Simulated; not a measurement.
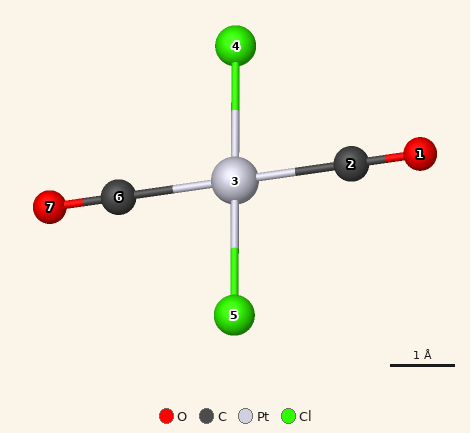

Fig. 1: The structure as given in the input (ball-and-stick view, seen at a tilt; atoms are numbered from 1 in the order of the input). Sticks mark near contacts.

# Geometry relaxation of C$_{2}$Cl$_{2}$O$_{2}$Pt

The run: geometry relaxation of C$_{2}$Cl$_{2}$O$_{2}$Pt. Method and program: RKS PBE0-D4/def2-TZVPP.

Figures and captions count atoms from 1; the log counts them from 0 in places.

Log
```
The last accepted step is kept in [file] (removed where the run ends without a failure and the disk answers)
Engine: dft, x86_64-unknown-linux-gnu
Functional definition: PBE0
  parameter a = 0.25
  parameter kappa = 0.804
  parameter beta = 0.06672455060314922
  exchange = (1 - a)*pbe_x(kappa = kappa, mu = beta*pi^2/3) + a*exact_x
  correlation = pbe_c(beta = beta)
1715 factors; their error is unknown
mean field evaluation 1: about -34448.6189 eV, gradient 4.6e1 eV
mean field evaluation 2: about -34434.4629 eV, gradient 1.0e2 eV
mean field evaluation 4: about -34451.8915 eV, gradient 6.9e0 eV
mean field evaluation 8: about -34452.0966 eV, gradient 2.8e-1 eV
mean field evaluation 16: about -34452.0967 eV, gradient 2.0e-5 eV
mean field -34452.09666633 eV, -1266.0912000178 hartree, gradient 2.0e-5 eV, S^2 0.000000; 0 other end points of the search recorded, 0 dependent functions left out
the calculation of the forces begins
reference -34452.09669616 eV, -1266.0912011140 hartree; 40, 40 occupied and 224, 224 virtual orbitals, 1715 factors
relax step   1: F+E_penalty+E_count = -34452.33930285 eV  Δ(F+E_penalty+E_count) = +0.000e0 eV  max|allowed force component| = 2.398e0 eV/Å  Δτ_max = 0.0000 Å  (30 SCF iters, accepted)
these checks for a lower state are left out or cut short: starts, cluster_reference, orbital_swaps, neighbouring_geometries, increment
1715 factors; their error is unknown
mean field -34452.19157641 eV, -1266.0946878991 hartree, gradient 1.8e-5 eV, S^2 0.000000; 0 other end points of the search recorded, 0 dependent functions left out
the calculation of the forces begins
reference -34452.19160593 eV, -1266.0946889838 hartree; 40, 40 occupied and 224, 224 virtual orbitals, 1715 factors
relax step   2: F+E_penalty+E_count = -34452.43861799 eV  Δ(F+E_penalty+E_count) = -9.932e-2 eV  max|allowed force component| = 1.907e-1 eV/Å  Δτ_max = 0.0690 Å  (34 SCF iters, accepted)
these checks for a lower state are left out or cut short: starts, cluster_reference, orbital_swaps, neighbouring_geometries, increment
1715 factors; their error is unknown
mean field -34452.19682498 eV, -1266.0948807803 hartree, gradient 1.6e-5 eV, S^2 0.000000; 0 other end points of the search recorded, 0 dependent functions left out
the calculation of the forces begins
reference -34452.19685456 eV, -1266.0948818673 hartree; 40, 40 occupied and 224, 224 virtual orbitals, 1715 factors
relax step   3: F+E_penalty+E_count = -34452.44303371 eV  Δ(F+E_penalty+E_count) = -4.416e-3 eV  max|allowed force component| = 1.193e-2 eV/Å  Δτ_max = 0.0162 Å  (35 SCF iters, accepted)
these checks for a lower state are left out or cut short: starts, cluster_reference, orbital_swaps, neighbouring_geometries, increment
1715 factors; their error is unknown
mean field evaluation 32: about -34452.0729 eV, gradient 2.7e-1 eV
mean field -34452.19683218 eV, -1266.0948810447 hartree, gradient 1.6e-5 eV, S^2 0.000000; 0 other end points of the search recorded, 0 dependent functions left out
the calculation of the forces begins
reference -34452.19686176 eV, -1266.0948821318 hartree; 40, 40 occupied and 224, 224 virtual orbitals, 1715 factors
relax step   4: F+E_penalty+E_count = -34452.44303657 eV  Δ(F+E_penalty+E_count) = -2.866e-6 eV  max|allowed force component| = 1.610e-3 eV/Å  Δτ_max = 0.0005 Å  (37 SCF iters, accepted)
```

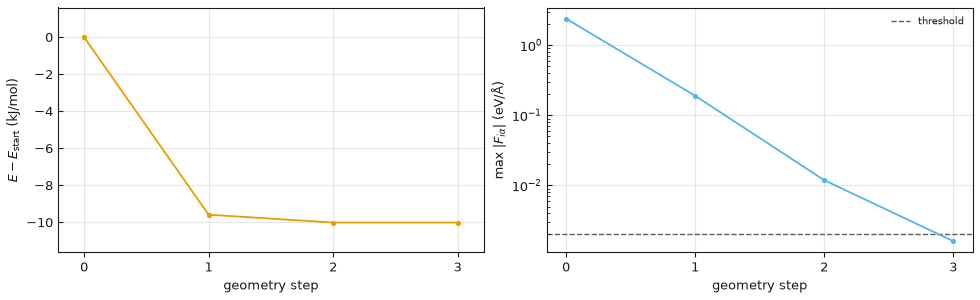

Fig. 2: Progress of the relaxation, step by step (the first geometry is step 0 here and step 1 in the log).

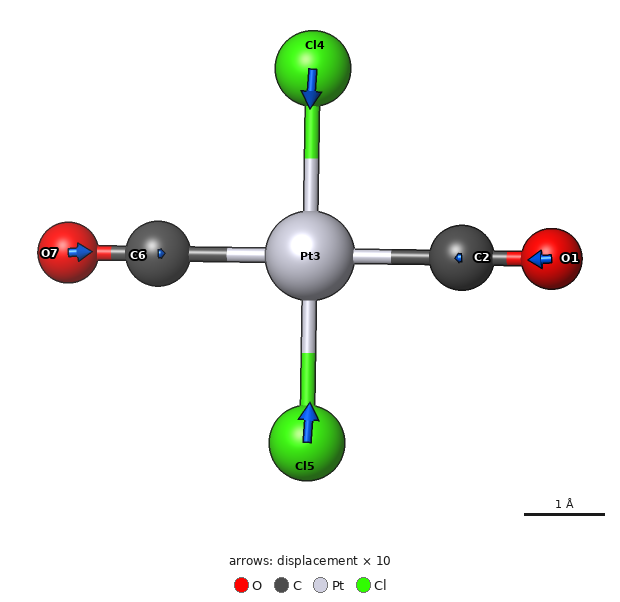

Fig. 3: The starting structure with the displacements as blue arrows, magnified 10 times (ball-and-stick view, seen at a tilt). The two geometries are laid on each other by the best rigid fit. The largest moves after the best rigid fit, 0.053 Å, are those of Cl4 and Cl5. By element the largest moves are Cl 0.053 Å, O 0.032 Å, C 0.010 Å. Pt stays in place. Among the contacts that change: Pt3–Cl4 2.357 → 2.304 Å, C6–O7 1.143 → 1.121 Å, C2–Pt3 1.934 → 1.924 Å. Over 3 geometry steps the energy falls by 10.0 kJ/mol. The largest force component goes from 2.4 to 0.0016 eV/Å. (Atoms are counted from 1 in the order of the input.)

```
1715 factors; their error is unknown
mean field -34452.19683218 eV, -1266.0948810447 hartree, gradient 2.7e-5 eV, S^2 0.000000; 1 other end points of the search recorded, 0 dependent functions left out
the calculation of the forces begins
reference -34452.19686176 eV, -1266.0948821317 hartree; 40, 40 occupied and 224, 224 virtual orbitals, 1715 factors
Total energy: -34452.44306615 eV, -1266.1039299764 hartree
Atom 0 at     1.203304    -2.772623     0.374315 Å, force     0.000991     0.000682     0.000989 eV/Å
Atom 1 at     0.760458    -1.751527     0.236808 Å, force    -0.000913    -0.001610    -0.001152 eV/Å
Atom 2 at    -0.000526    -0.000389    -0.000232 Å, force     0.000032     0.000063    -0.000042 eV/Å
Atom 3 at    -1.410064    -0.834005    -1.621391 Å, force    -0.000085     0.000416     0.000053 eV/Å
Atom 4 at     1.409047     0.833241     1.620883 Å, force     0.000080    -0.000417    -0.000027 eV/Å
Atom 5 at    -0.761704     1.750687    -0.237146 Å, force     0.000661     0.001452     0.001275 eV/Å
Atom 6 at    -1.204855     2.771675    -0.374477 Å, force    -0.000766    -0.000586    -0.001097 eV/Å
Dipole moment:    -0.000025    -0.000004     0.000016 e Å
```

Trajectory as extended XYZ (Å, eV, eV/Å), 4 frames, from step=1 to step=4
```
7
Properties=species:S:1:pos:R:3:forces:R:3 step=1 energy=-34452.33930
O     1.2145   -2.8023    0.3770   -1.0363   2.3978  -0.3201
C     0.7639   -1.7608    0.2375    0.9102  -2.1040   0.2814
Pt   -0.0004   -0.0003   -0.0003   -0.0005   0.0000   0.0003
Cl   -1.4409   -0.8558   -1.6582    0.4627   0.2769   0.5331
Cl    1.4403    0.8552    1.6575   -0.4628  -0.2770  -0.5333
C    -0.7652    1.7600   -0.2378   -0.9111   2.1035  -0.2807
O    -1.2165    2.8012   -0.3770    1.0379  -2.3972   0.3192
7
Properties=species:S:1:pos:R:3:forces:R:3 step=2 energy=-34452.43862
O     1.2019   -2.7711    0.3736    0.0186  -0.0389   0.0067
C     0.7597   -1.7500    0.2365    0.0021  -0.0089  -0.0003
Pt   -0.0005   -0.0004   -0.0003    0.0000   0.0001  -0.0001
Cl   -1.3997   -0.8292   -1.6100   -0.1660  -0.0972  -0.1906
Cl    1.3988    0.8285    1.6093    0.1660   0.0972   0.1907
C    -0.7609    1.7492   -0.2368   -0.0025   0.0086   0.0003
O    -1.2037    2.7701   -0.3736   -0.0183   0.0391  -0.0068
7
Properties=species:S:1:pos:R:3:forces:R:3 step=3 energy=-34452.44303
O     1.2030   -2.7727    0.3741   -0.0018   0.0077   0.0003
C     0.7604   -1.7514    0.2367    0.0034  -0.0119   0.0001
Pt   -0.0005   -0.0004   -0.0002    0.0000   0.0001  -0.0001
Cl   -1.4099   -0.8345   -1.6214    0.0003   0.0009   0.0006
Cl    1.4089    0.8337    1.6208   -0.0003  -0.0009  -0.0005
C    -0.7616    1.7506   -0.2371   -0.0037   0.0117   0.0001
O    -1.2046    2.7717   -0.3742    0.0020  -0.0075  -0.0004
7
Properties=species:S:1:pos:R:3:forces:R:3 step=4 energy=-34452.44304
O     1.2033   -2.7726    0.3743    0.0010   0.0007   0.0010
C     0.7605   -1.7515    0.2368   -0.0009  -0.0016  -0.0012
Pt   -0.0005   -0.0004   -0.0002    0.0000   0.0001   0.0000
Cl   -1.4101   -0.8340   -1.6214   -0.0001   0.0004   0.0001
Cl    1.4090    0.8332    1.6209    0.0001  -0.0004   0.0000
C    -0.7617    1.7507   -0.2371    0.0007   0.0015   0.0013
O    -1.2049    2.7717   -0.3745   -0.0008  -0.0006  -0.0011
```

The run was set up as follows.

Input file
```yaml
crystal:
  periodic: [false, false, false]
  atoms:
    - { symbol: O, position_ang: [1.2145112, -2.80226309, 0.37699038] }
    - { symbol: C, position_ang: [0.76390576, -1.76084864, 0.23752207] }
    - { symbol: Pt, position_ang: [-0.00037599, -0.0003307, -0.00030047] }
    - { symbol: Cl, position_ang: [-1.440945, -0.85584332, -1.65817558] }
    - { symbol: Cl, position_ang: [1.44024979, 0.85516363, 1.65754427] }
    - { symbol: C, position_ang: [-0.76521775, 1.76000193, -0.23783944] }
    - { symbol: O, position_ang: [-1.21646801, 2.80118019, -0.37698123] }
basis:
  gaussian: { orbitals: def2-TZVPP }
hamiltonian:
  xc: pbe0
  dispersion: d4
relax:
  f_tol: 0.002
  max_steps: 150
```

Launched with:
```bash
dft run input.yaml --threads 4 --pin off --max-ram 10240MiB --backend cpu --events-out ev --progress --plain --runs-dir out
```

Key numbers

```json
{"quantity": "outcome", "value": "converged"}
{"quantity": "total energy", "value": "−34452.4431 eV"}
{"quantity": "mean-field energy", "value": "−34452.1969 eV"}
{"quantity": "SCF solution under orbital rotations", "value": "stable"}
{"quantity": "largest force (length of the vector) at the end", "value": "0.002 eV/Å"}
{"quantity": "hardware", "value": "4 threads of Intel Xeon @ 2.90GHz (Ice Lake), 64 GiB of memory available, shared host"}
{"quantity": "wall time", "value": "23 s (CPU time 87 s)"}
{"quantity": "peak memory", "value": "0.98 GiB"}
```
